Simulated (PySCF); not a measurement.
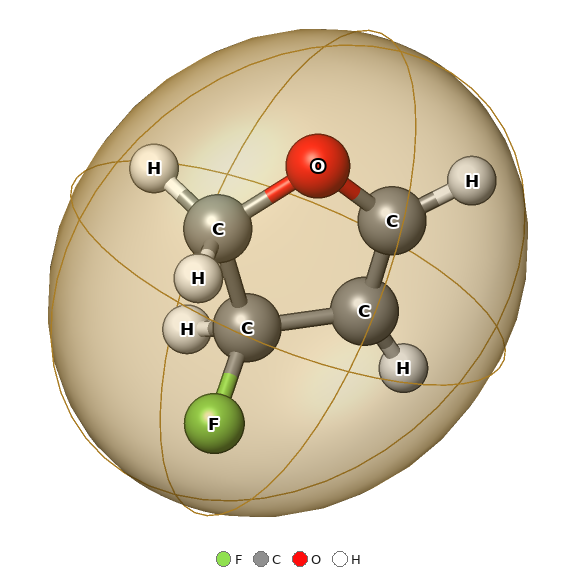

The ellipsoid shows the static dipole polarisability: its half-axes are proportional to the principal values. Geometry: a distorted geometry made from a computed GFN2-xTB structure, not a minimum. Computed with ωB97X-D/def2-SVPD (PySCF 2.14.0).

### Give the principal values, the mean and the anisotropy.

Principal values 40.4, 51.9, 56.6 bohr³; mean 49.6 bohr³ (7.36 Å³); anisotropy 14.5 bohr³, so the longest axis is 1.40 times the shortest.

Cost: the TDDFT wB97X-D/def2-SVPD run behind this (11 atoms in its input) took 16 s (wall time) on one thread (processor not recorded).
